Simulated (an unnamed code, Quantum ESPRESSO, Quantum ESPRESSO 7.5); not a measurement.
## Screening and band shifts of 1T-SrClBr, 1 layer

How does 1T-SrClBr, 1 layer respond to a gate-like field without added charge?

Calculated with Quantum ESPRESSO 7.5; plane-wave DFT, LDA, GBRV ultrasoft pseudopotentials (geometry and cross-check by the unnamed code with PAW datasets; geometry under PBE).

**1. The structure**

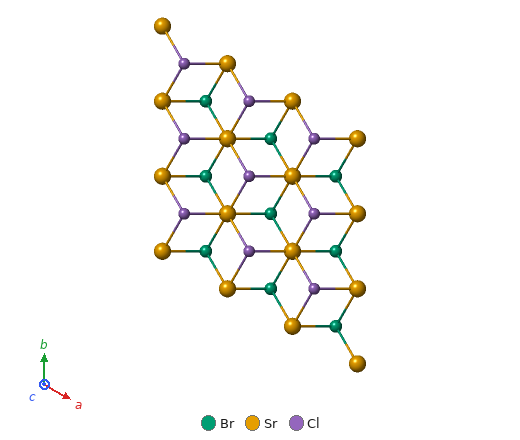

The starting structure, seen from above (bromine teal, strontium orange, chlorine purple). 3×3×1 cells are drawn. Some periodic images of atoms are drawn too.

The cell holds 3 atoms: 1 Br, 1 Sr and 1 Cl. Cell: a = 4.133 Å, b = 4.133 Å, c = 20.570 Å, α = 90.0°, β = 90.0°, γ = 120.0°. It derives from SrClBr. Vacuum lies along c.

This sheet is a model structure: its symmetry is held, and its stability is not tested here.

**2. Geometry from the unnamed code**

A relaxation in the unnamed code fixes the structure of this slab for the runs on it.

Contents of input.yaml:

```yaml
crystal:
  lattice:
    - [4.133165, 0.0, 0.0]
    - [-2.0665825, 3.579425888, 0.0]
    - [0.0, 0.0, 20.5701222601]
  atoms:
    - { symbol: Br, position: [0.6666666667, 0.3333333333, 0.4132206845] }
    - { symbol: Sr, position: [0.0, 0.0, 0.5073102629] }
    - { symbol: Cl, position: [0.3333333333, 0.6666666667, 0.5867793155] }
kpoints:
  mp_grid: { grid: [6, 6, 1] }
hamiltonian:
  xc: pbe
scf:
  occupations: { method: fermi_dirac, width: 0.05 }
  convergence: { dr2_threshold: 1.0e-08 }
efield:
  axis: 3
  dipole_correction: true
  ramp_position: 0.97
  ramp_width: 0.04
relax:
  f_tol: 0.01
  cell: { fix: [c, alpha, beta] }
output:
  write_potential: true
  write_density: true
  volumetric_format: npy
```

On the command line:

```
$ dft run input.yaml --threads 2 --pin off --max-ram 4096MiB --backend cpu --events-out ev --progress --plain --runs-dir out
```

Numbers of over 12 decimals in the logs are rounded to 6 here.

Output:

```text
Warning: relax.cell: scf.convergence.dr2_threshold = 1e-8 eV is looser than the 3e-10 eV advised for a relaxation that steers and ends on the stress (1e-10 eV for each atom of the cell: 3). What an SCF threshold leaves in a stress goes as its square root, and in the free energy as the threshold itself, and one threshold admits the most on a small cell: [figures from the program's tests cut] Set scf.convergence.dr2_threshold to 3e-10 eV or tighter. The threshold is an SCF's pass mark: one that does not reach it within its budget of iterations ends unconverged, or closes short of it on a stop that the run arms, and scf.convergence.dr2_threshold's page says what that costs each kind of run
Engine: dft, aarch64-unknown-linux-gnu
Pseudopotentials: kind: paw
Pseudopotential: Br, paw, valence charge 7, recommended cutoff 420 eV (normal), Br.paw
Pseudopotential: Sr, paw, valence charge 10, recommended cutoff 420 eV (normal), Sr.paw
Pseudopotential: Cl, paw, valence charge 7, recommended cutoff 420 eV (normal), Cl.paw
Functional definition: PBE
  parameter kappa = 0.804
  parameter beta = 0.066725
  exchange = pbe_x(kappa = kappa, mu = beta*pi^2/3)
  correlation = pbe_c(beta = beta)
Crystal: 3 atoms, lattice volume = 304.322 Å³
Basis set: ecut = 420 eV, 5877 PW (Γ), exchange–correlation on 60×60×288 points (8 copies of the dense FFT grid, shifted against one another)
Bands: 16, of which v1, the nominal top of the filled ones, is band 12 counted from 1 (11 counted from 0)
Symmetry: 6 space group operations
Space group: P3m1 (ITA 156), of the structure as read, at distance tolerance 6.7e-5 Å
k-points: 7 of 36 (time reversal used)
Non-local potential: Br, projectors of the file, l = 0: 2, l = 1: 2, l = 2: 2
Non-local potential: Sr, projectors of the file, l = 0: 3, l = 1: 2, l = 2: 2
Non-local potential: Cl, projectors of the file, l = 0: 2, l = 1: 2, l = 2: 2
PAW form: soft (Blöchl's): semilocal exchange-correlation on the pseudo side does not see the compensation charge
PAW one-centre angular grid: Br, 110 points (default); XC on 64 Gauss nodes
PAW one-centre angular grid: Sr, 110 points (default); XC on 64 Gauss nodes
PAW one-centre angular grid: Cl, 110 points (default); XC on 64 Gauss nodes
Initial density: superposition of atomic densities (neutral atoms: chi_scale 0, normalization atom), corrected by the library's trained network
Initial wavefunctions: pseudopotential atomic-orbital guess
Functional: x = pbe(κ = 0.804, μ = 0.219515), c = pbe(β = 0.066725)
SCF iter   1: F=—  HF=-7413.511945 eV  |F-HF|=—  |Δ(HF+E_count)|=         —  Δρ=4.79e-4  dr2=4.16e-3  ethr=1.77e-3  p=0.035 e·Å  D=2.06e-2 V/Å  ΔV_dip=-0.42 eV  dr2_dipole=1.68e-5  V_vac-E_F(+/−)=4.82/5.25 eV  ⟨swp⟩=14.3  Hψ=1144  notcnv=0
efield: sawtooth ramp at fractional position 0.9700 (set: `efield.ramp_position`, or a place that a band, a saddle search or an elastic batch's reference lends), width 0.0400; the density the first Hamiltonian is built on has a dipole p = 0.035 e·Å; the dipole correction subtracts the counter field D = 2.06e-2 V/Å, which shifts the + side's vacuum level by -0.42 eV against the − side's; the planar-averaged density in the ramp window peaks in size at 2.4e-6 e/Å³
preconditioner: auto → Resta (q_TF=auto, 1.787 Å⁻¹)  ε∞=1.5  [insulator: Δε(μ)=4.511 eV  Ē_g=13.522 eV  σ=0.050 eV  W_gap=1.00  n_scr=28 (ndim 8)  ℏωp=10.0 eV  f_vac=0.660  D(μ)=0.00/eV (n_scr^D=0)  ε∞_Penn≈1.5  vacuum switching on, ρ_ref=1.3e-2 e/Å³]
SCF iter   2: F=—  HF=-7413.513876 eV  |F-HF|=—  |Δ(HF+E_count)|=   1.93e-3  Δρ=4.00e-4  dr2=1.58e-3  ethr=1.73e-5  p=0.036 e·Å  D=2.14e-2 V/Å  ΔV_dip=-0.44 eV  dr2_dipole=3.31e-5  V_vac-E_F(+/−)=4.94/5.38 eV  ⟨swp⟩=2.6  Hψ=290  notcnv=0
SCF iter   3: F=—  HF=-7413.513915 eV  |F-HF|=—  |Δ(HF+E_count)|=   3.89e-5  Δρ=1.58e-4  dr2=1.78e-4  ethr=6.58e-6  p=0.033 e·Å  D=1.96e-2 V/Å  ΔV_dip=-0.40 eV  dr2_dipole=1.39e-7  V_vac-E_F(+/−)=4.97/5.38 eV  ⟨swp⟩=2.0  Hψ=156  notcnv=0
SCF iter   4: F=—  HF=-7413.514398 eV  |F-HF|=—  |Δ(HF+E_count)|=   4.83e-4  Δρ=5.92e-5  dr2=3.00e-5  ethr=7.43e-7  p=0.033 e·Å  D=1.94e-2 V/Å  ΔV_dip=-0.40 eV  dr2_dipole=1.65e-6  V_vac-E_F(+/−)=5.01/5.41 eV  ⟨swp⟩=2.0  Hψ=173  notcnv=0
SCF iter   5: F=—  HF=-7413.514428 eV  |F-HF|=—  |Δ(HF+E_count)|=   2.99e-5  Δρ=2.61e-5  dr2=7.33e-6  ethr=1.25e-7  p=0.031 e·Å  D=1.86e-2 V/Å  ΔV_dip=-0.38 eV  dr2_dipole=1.16e-6  V_vac-E_F(+/−)=5.04/5.42 eV  ⟨swp⟩=2.3  Hψ=160  notcnv=0
SCF iter   6: F=—  HF=-7413.514498 eV  |F-HF|=—  |Δ(HF+E_count)|=   7.00e-5  Δρ=8.86e-6  dr2=2.95e-7  ethr=3.05e-8  p=0.032 e·Å  D=1.89e-2 V/Å  ΔV_dip=-0.39 eV  dr2_dipole=1.27e-9  V_vac-E_F(+/−)=5.04/5.42 eV  ⟨swp⟩=2.0  Hψ=151  notcnv=0
SCF iter   7: F=-7413.514498 eV  HF=-7413.514498 eV  |F-HF|=7.91e-9  |Δ(HF+E_count)|=   7.92e-8  Δρ=1.75e-6  dr2=8.91e-9  ethr=4.17e-11  p=0.032 e·Å  D=1.89e-2 V/Å  ΔV_dip=-0.39 eV  dr2_dipole=2.62e-10  V_vac-E_F(+/−)=5.04/5.42 eV  ⟨swp⟩=8.6  Hψ=941  notcnv=0
SCF 1 converged in 7 iterations: F = -7413.514498 eV  dr2 = 8.91e-9
  greatest PAW one-centre occupation: 0.987 electrons in one spin orbital (limit 2), on the Sr atom at site 1 (counted from 0), in its partial waves of l = 0
relax step   1: F+E_penalty+E_count = -7413.51449796 eV  Δ(F+E_penalty+E_count) = +0.000e0 eV  max|allowed force component| = 5.212e-1 eV/Å  Δτ_max = 0.0000 Å  P = +0.347 GPa  Ω = 304.322 Å³  fix = [c, alpha, beta]  reactions: c -0.769 GPa  (7 SCF iters, accepted)
Crystal: 3 atoms, lattice volume = 325.916 Å³
Basis set: ecut = 420 eV, 6375 PW (Γ), exchange–correlation on 60×60×288 points (8 copies of the dense FFT grid, shifted against one another)
Initial density: handed on by an earlier stage of this run
Initial wavefunctions: those handed on with the density
iter 1 solved again at ethr=3.79e-4 eV; its pass at ethr=3.10e-3 eV (dr2=9.11e-2 eV) is discarded
SCF iter   1: F=—  HF=-7413.714016 eV  |F-HF|=—  |Δ(HF+E_count)|=         —  Δρ=3.06e-3  dr2=9.13e-2  ethr=3.79e-4  p=0.034 e·Å  D=1.89e-2 V/Å  ΔV_dip=-0.39 eV  dr2_dipole=6.53e-4  V_vac-E_F(+/−)=4.92/5.31 eV  ⟨swp⟩=1.4  Hψ=1017  notcnv=0
[...]
SCF 3 converged in 7 iterations: F = -7413.757403 eV  dr2 = 4.52e-9
relax step   3: F+E_penalty+E_count = -7413.75740308 eV  Δ(F+E_penalty+E_count) = -6.693e-2 eV  max|allowed force component| = 1.374e-1 eV/Å  Δτ_max = 0.0847 Å  P = +0.279 GPa  Ω = 347.840 Å³  energy of the carried Pulay correction = -3.869e-4 eV  fix = [c, alpha, beta]  reactions: c +0.111 GPa  (7 SCF iters, accepted)
[...]
relax step   4: F+E_penalty+E_count = -7413.77268630 eV  Δ(F+E_penalty+E_count) = -1.528e-2 eV  max|allowed force component| = 4.586e-2 eV/Å  Δτ_max = 0.0498 Å  P = +0.066 GPa  Ω = 362.304 Å³  energy of the carried Pulay correction = -5.043e-4 eV  fix = [c, alpha, beta]  reactions: c +0.056 GPa  (7 SCF iters, accepted)
[...]
relax step   5: F+E_penalty+E_count = -7413.77241473 eV  Δ(F+E_penalty+E_count) = +2.716e-4 eV  max|allowed force component| = 9.159e-2 eV/Å  Δτ_max = 0.0186 Å  P = -0.033 GPa  Ω = 364.575 Å³  energy of the carried Pulay correction = -5.223e-4 eV  fix = [c, alpha, beta]  (6 SCF iters, rejected (line search))
[...]
relax step   6: F+E_penalty+E_count = -7413.77334977 eV  Δ(F+E_penalty+E_count) = -6.635e-4 eV  max|allowed force component| = 5.594e-3 eV/Å  Δτ_max = 0.0093 Å  P = +0.004 GPa  Ω = 363.378 Å³  energy of the carried Pulay correction = -5.129e-4 eV  fix = [c, alpha, beta]  reactions: c +0.001 GPa  (6 SCF iters, accepted)
Basis set: ecut = 420 eV, 7119 PW (Γ), exchange–correlation on 64×64×288 points (8 copies of the dense FFT grid, shifted against one another)
Initial wavefunctions: pseudopotential atomic-orbital guess (no wavefunctions were taken with the density)
iter 1 solved again at ethr=9.61e-7 eV; its pass at ethr=3.10e-3 eV (dr2=2.31e-4 eV) is discarded
SCF iter   1: F=—  HF=-7413.774052 eV  |F-HF|=—  |Δ(HF+E_count)|=         —  Δρ=6.68e-5  dr2=1.79e-6  ethr=9.61e-7  p=0.040 e·Å  D=2.00e-2 V/Å  ΔV_dip=-0.41 eV  dr2_dipole=1.87e-10  V_vac-E_F(+/−)=4.71/5.12 eV  ⟨swp⟩=4.0  Hψ=1441  notcnv=0
efield: sawtooth ramp at fractional position 0.9700 (set: `efield.ramp_position`, or a place that a band, a saddle search or an elastic batch's reference lends), width 0.0400; the density the first Hamiltonian is built on has a dipole p = 0.040 e·Å; the dipole correction subtracts the counter field D = 2.00e-2 V/Å, which shifts the + side's vacuum level by -0.41 eV against the − side's; the planar-averaged density in the ramp window peaks in size at 1.4e-7 e/Å³
preconditioner: auto → Resta (q_TF=auto, 1.735 Å⁻¹)  ε∞=1.5  [insulator: Δε(μ)=5.316 eV  Ē_g=13.503 eV  σ=0.050 eV  W_gap=1.00  n_scr=40 (ndim 8)  ℏωp=9.1 eV  f_vac=0.691  D(μ)=0.00/eV (n_scr^D=0)  ε∞_Penn≈1.5  vacuum switching on, ρ_ref=1.3e-2 e/Å³]
SCF iter   2: F=—  HF=-7413.774326 eV  |F-HF|=—  |Δ(HF+E_count)|=   2.74e-4  Δρ=3.41e-5  dr2=4.53e-7  ethr=7.48e-9  p=0.040 e·Å  D=2.00e-2 V/Å  ΔV_dip=-0.41 eV  dr2_dipole=9.71e-11  V_vac-E_F(+/−)=4.71/5.12 eV  ⟨swp⟩=2.4  Hψ=207  notcnv=0
SCF iter   3: F=—  HF=-7413.774382 eV  |F-HF|=—  |Δ(HF+E_count)|=   5.64e-5  Δρ=2.42e-6  dr2=3.34e-8  ethr=1.89e-9  p=0.040 e·Å  D=2.00e-2 V/Å  ΔV_dip=-0.41 eV  dr2_dipole=1.20e-9  V_vac-E_F(+/−)=4.71/5.12 eV  ⟨swp⟩=2.0  Hψ=171  notcnv=0
SCF iter   4: F=-7413.774382 eV  HF=-7413.774382 eV  |F-HF|=2.41e-9  |Δ(HF+E_count)|=   1.44e-7  Δρ=6.94e-7  dr2=6.73e-10  ethr=4.17e-11  p=0.040 e·Å  D=2.00e-2 V/Å  ΔV_dip=-0.41 eV  dr2_dipole=4.78e-11  V_vac-E_F(+/−)=4.71/5.12 eV  ⟨swp⟩=14.3  Hψ=1025  notcnv=0
SCF 7 converged in 4 iterations: F = -7413.774382 eV  dr2 = 6.73e-10
relax step   7: F+E_penalty+E_count = -7413.77438228 eV  Δ(F+E_penalty+E_count) = -1.033e-3 eV  max|allowed force component| = 5.696e-3 eV/Å  Δτ_max = 0.0000 Å  P = +0.009 GPa  Ω = 363.378 Å³  fix = [c, alpha, beta]  reactions: c +0.002 GPa  stress off target by 1.25e-2 GPa on what of the cell is left free  SCF on the basis re-selected at this cell (its energy is not comparable with the rows above)  (4 SCF iters)
basis re-selected at this cell: Δ(F+E_penalty+E_count) = -1.033e-3 eV, ΔP = +0.004 GPa vs the last step (what re-selecting the basis moved, of the pressure what is left beyond the Pulay correction that the steps carried, after the strain that the cell walked since its last selection, with what the two solves' SCF thresholds leave and, on support functions, any second-order correction that the steps lacked; it is no measure of the basis error at this ecutwfc). The dense FFT grid was sized anew with the basis: this SCF ran on 32×32×144 points, the steps before it on 30×30×144, so part of this shift can come from that change (see relax.cell in the input reference). [rest of the remark cut]
WARN: The output density's exchange-correlation potential varies sharply where the density is thin. Do not read a vacuum level from v_tot or v_xc, or from such a field of the output density. On a cell that repeats whose density bears no net charge and no dipole along the vacuum's axis use v_es (v_loc + v_h of the components); under efield.dipole_correction with no amplitude use v_es + v_field, which holds any externa [...]
SCF converged after 4 iterations
Free energy (F): -7413.774382 eV
Harris-Foulkes:  -7413.774382 eV  (|F-HF|=2.41e-9)
Internal energy: -7413.774382 eV  (E = F + TS)
E sigma→0 (E₀):  -7413.774382 eV
Fermi energy:    -2.271843 eV
Dipole field:    D = 0.019964 V/Å  (p = 0.040091 e·Å, saw-weighted, corrected)
Work function:   Φ+ = 4.7071 eV   Φ− = 5.1177 eV
Levels:          The Fermi level and band energies are counted from a zero that moves with the ramp; work functions are not
--- Per-component energies (eV) ---
  E_band       = -332.780946
  E_kinetic    = 539.615376
  E_local      = -7462.229330  (includes V_loc(G=0)·N_el)
  E_nonlocal   = 300.694164
  E_hartree    = 3363.468385
  E_xc         = -545.699010
  E_vxc        = -388.481569  (∫ρ·V_xc dr)
  E_paw        = -5600.609045  (= ΣΔE_a)
  E_vpaw       = -49.190120  (= ΣTr[D̂ρ^β])
  E_aug_tail   = 0.000089  (compensation charges beyond the density's cutoff)
  E_efield     = 0.000400  (sawtooth field / dipole correction)
  E_vefield    = -0.127018  (∫n·V_field dr)
  E_ewald      = 1990.984589
  E_smearing   = -0.000000  (= −TS)
  E_closure    = -0.000000  (closes the sum)
  Σ components = -7413.774382   (vs F -7413.774382, Δ=0.00e0)
--- Forces (eV/Å), atoms counted from 1 ---
  atom   1  Br    -0.00000000    -0.00000000     0.00131739
  atom   2  Sr     0.00000000     0.00000000    -0.00569800
  atom   3  Cl     0.00000000     0.00000000     0.00437469
  max |Σ_I F_I| component: 5.91e-6 eV/Å
--- Stress (GPa, compression-positive) ---
        0.012509       0.000000      -0.000000
        0.000000       0.012509      -0.000000
       -0.000000      -0.000000       0.001661
  P = ⅓ Tr σ = 0.0089 GPa (0.089 kbar)
--- Band table (eV; the first three rows and the last of 7) ---
  k-point 0: bands = [... 8 lower, -6.1761, -5.1074, -4.9995, -4.9995, 0.3162, 1.4516, 1.4516, 1.6839]
  k-point 1: bands = [... 8 lower, -6.1427, -5.2830, -5.0717, -5.0126, 0.7976, 1.2426, 1.7517, 1.8006]
  k-point 2: bands = [... 8 lower, -6.0827, -5.5116, -5.1991, -5.0516, 0.8003, 1.8891, 2.2208, 2.4213]
  k-point 6: bands = [... 8 lower, -6.0353, -5.4947, -5.3925, -5.2031, 1.5869, 1.6111, 2.0129, 3.1979]
--- Relaxed structure (6 steps of the walk, 5 accepted, 1 SCFs on fresh bases) ---
  F+E_penalty+E_count = -7413.77438228 eV   max|allowed force component| = 5.696e-3 eV/Å   (the final SCF, on the basis selected at the relaxed cell)
  cell:  # Å, volume = 363.3782 Å³
    - [4.516434, 0, 0]
    - [-2.258217, 3.911347, 0]
    - [0, 0, 20.5701222601]
  atoms:
    - { symbol: Br, position: [0.666667, 0.333333, 0.428105] }
    - { symbol: Sr, position: [-3.4148186187870714e-19, 0, 0.506692] }
    - { symbol: Cl, position: [0.333333, 0.666667, 0.572513] }
```

Run time: 11 s. Hardware: 2 threads of Arm Neoverse V2, shared host; peak memory 0.48 GiB; 22 s of CPU time.

The steps of the relaxation:

| step | energy less that of the first step (eV) | largest force component (eV/Å) | pressure (GPa) | volume (Å³) |
| --- | --- | --- | --- | --- |
| 1 | 0.0000 | 0.5212 | 0.35 | 304.32 |
| 2 | -0.1760 | 0.0788 | 0.58 | 325.92 |
| 3 | -0.2429 | 0.1374 | 0.28 | 347.84 |
| 4 | -0.2582 | 0.0459 | 0.07 | 362.30 |
| 5 | -0.2579 | 0.0916 | -0.03 | 364.57 |
| 6 | -0.2589 | 0.0056 | 0.00 | 363.38 |
| 7* | -0.2599 | 0.0057 | 0.01 | 363.38 |

Relaxation steps marked * repeat the geometry before them on a plane-wave basis chosen anew for their cell, so energy and pressure can jump there. Relaxation step 5 was tried and not accepted.

Forces are held to the 6 operations that the run works with; a distortion that breaks them can't arise in this run.

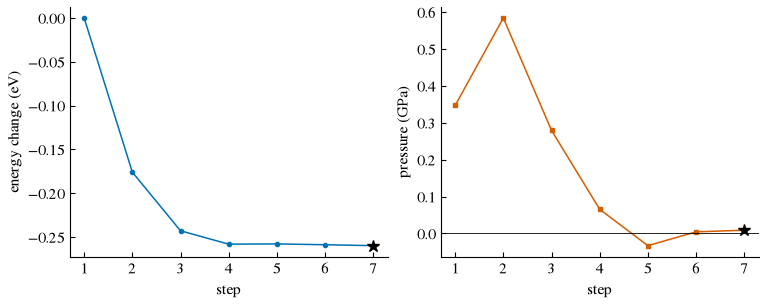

Energy and pressure along the relaxation. Stars mark steps on a basis chosen anew.

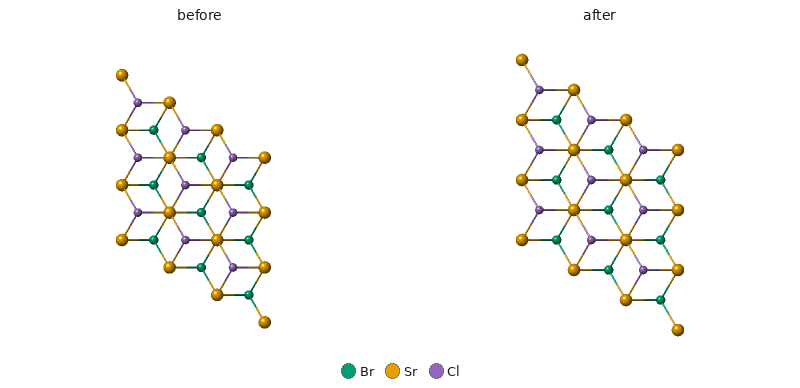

Before and after, at one scale.

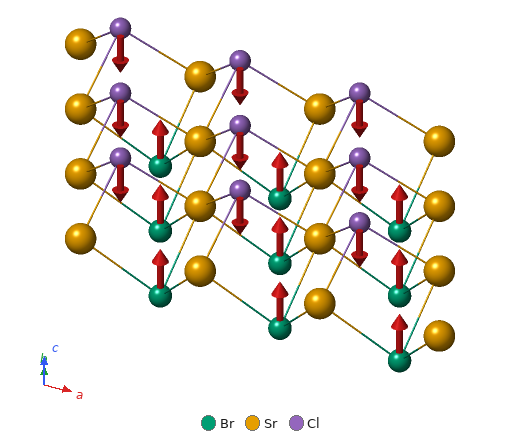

Displacements in the relaxation, exaggerated, measured against the changing cell; the longest in the cell stands for 0.31 Å. 3×3×1 cells are drawn. Some periodic images of atoms are drawn too.

| cell as run | before | after | change |
| --- | --- | --- | --- |
| a (Å) | 4.133 | 4.516 | +9.3 % |
| b (Å) | 4.133 | 4.516 | +9.3 % |

The atoms that moved most (Å, along periodic axes as changes of fractional coordinates times the final cell, across vacuum about the mean position):

| atom | dx | dy | dz | length |
| --- | --- | --- | --- | --- |
| Br1 | 0.000 | 0.000 | 0.306 | 0.306 |
| Cl3 | 0.000 | 0.000 | -0.293 | 0.293 |
| Sr2 | 0.000 | 0.000 | -0.013 | 0.013 |

Final coordinates:

```cif
data_structure
_symmetry_space_group_name_H-M 'P 1'
_symmetry_Int_Tables_number 1
_cell_length_a 4.5164
_cell_length_b 4.5164
_cell_length_c 20.5701
_cell_angle_alpha 90.000
_cell_angle_beta 90.000
_cell_angle_gamma 120.000
_cell_volume 363.38
loop_
_atom_site_label
_atom_site_type_symbol
_atom_site_fract_x
_atom_site_fract_y
_atom_site_fract_z
_atom_site_occupancy
Br1 Br 0.66667 0.33333 0.42811 1
Sr2 Sr 0.00000 0.00000 0.50669 1
Cl3 Cl 0.33333 0.66667 0.57251 1
```

This step gave:

| Item | Value |
| --- | --- |
| free energy | -7413.7744 eV |
| Fermi energy | -2.272 eV |
| gap by band count | 5.316 eV |
| symmetry operations | 6 |
| dipole along the normal | 0.04009 e·Å |
| vacuum level at the upper face over a Fermi level inside the gap | 4.707 eV |
| vacuum level at the lower face over a Fermi level inside the gap | 5.118 eV |

(Continued in part 2 of 7.)

[Logs are printed without paths, hosts, clocks, repeated set-up lines and the standing remarks that a program may print on its own settings, such as how far it seeks lower states.]

[Hosts, paths, dates, database ids (printed as entryN), source tags and the programs' standing remarks are cut or masked in the printed files.]

[Maps of the electrostatic potential energy from the unnamed code leave out the sawtooth potential of an applied field or a dipole correction, so their vacuum need not be flat; planar profiles and work functions include it.]
